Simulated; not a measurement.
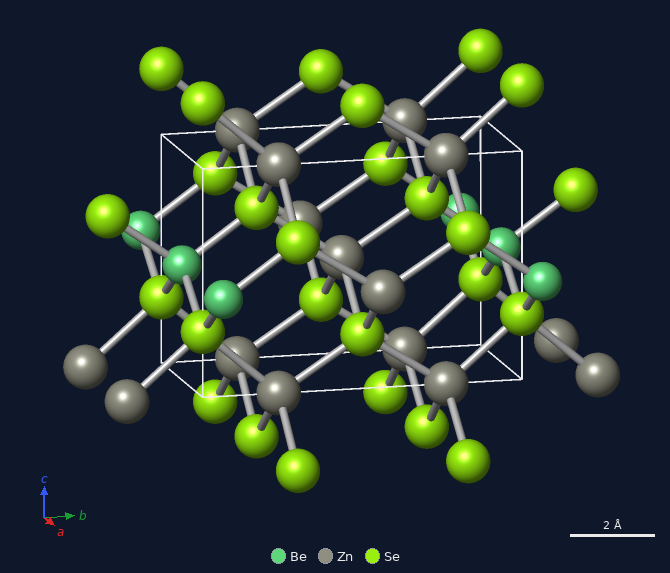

Ball-and-stick drawing of the structure, looking slightly off an axis. The box is the conventional unit cell; atoms on or close to its faces, edges and corners are drawn wherever they repeat. Atoms of adjacent cells appear where they bond to atoms in the box.

BeZn₃Se₄, space group Pmm2 (No. 25), a = 3.945 Å, b = 7.905 Å, c = 5.609 Å, α = 90.00°, β = 90.00°, γ = 90.00°. Its origin is a structure type filled with these elements by a generator (whether the compound takes this form wasn't checked). Earlier steps of the study, as a rule a relaxation of our own, may have changed the cell and positions, so they can lie some per cent off the listed ones. It was run through an electronic-structure code as a DFT input.

This one geometry was computed with an electronic-structure code (DFT, plane waves, PAW) at three levels of theory: PBE, PBEsol and r2SCAN.

Question: Which level gives the highest pressure at this volume, and what does that say about its equilibrium volume?

Answer: Highest: PBE (0.0 GPa), which points to the largest equilibrium volume. Lowest, with the smallest volume: PBEsol (-2.9 GPa). Levels within 0.5 GPa of each other can't be told apart.

Question: How does the band gap change with the level of theory?

Answer: PBEsol: a gap of 1.53 eV, direct; PBE: a gap of 1.65 eV, direct; r2SCAN: a gap of 2.22 eV, direct.

Question: Collect the results in a table.

Answer:
| level | cutoff (eV) | k-mesh of the run's cell | gap (eV) | pressure (GPa) |
| --- | --- | --- | --- | --- |
| PBE | 420 | 8×4×6 | 1.65 | 0.0 |
| PBEsol | 420 | 8×4×6 | 1.53 | -2.9 |
| r2SCAN | 500 | 8×4×6 | 2.22 | -1.9 |

Gaps are taken on the k-mesh, the band path or extra points of each run.

Wall times with 8 atoms in the input: PBE single point, 2 min; PBEsol single point, 2 min; r2SCAN single point, 3 min. They ran on 4 threads of Arm Neoverse V2. Launch command: `dft run input.yaml --threads 4 --pin off --max-ram 8192MiB --backend cpu --events-out ev --progress --plain --runs-dir out`. This isn't a like-for-like benchmark. The hosts were shared, so the times are rough. The program was a development build.
